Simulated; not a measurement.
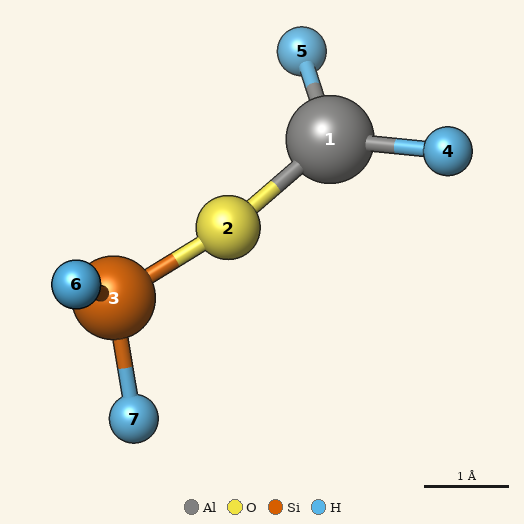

Orthographic view with a scale bar. State: neutral, doublet. The computed structure is the end point of a PBE0-D4/def2-TZVP optimisation. No frequency run is at hand to confirm it as a minimum.

Reconstruct the coordinates (Å) as seen: x to the right, y up, z towards the viewer, origin at the mean of the atomic positions.

```xyz
7
AlH4OSi
Al   1.16   1.02  -0.49
O   -0.06  -0.04   0.01
Si  -1.43  -0.88   0.25
H    2.57   0.87   0.21
H    0.82   2.07  -1.61
H   -1.88  -0.72   1.67
H   -1.19  -2.32  -0.04
```

Run time: the PBE0-D4/def2-TZVP run behind this (7 atoms in its input) took 27 s (wall time) on 2 threads of Arm Neoverse V2. The host was shared, so the time is rough. The program was a development build.
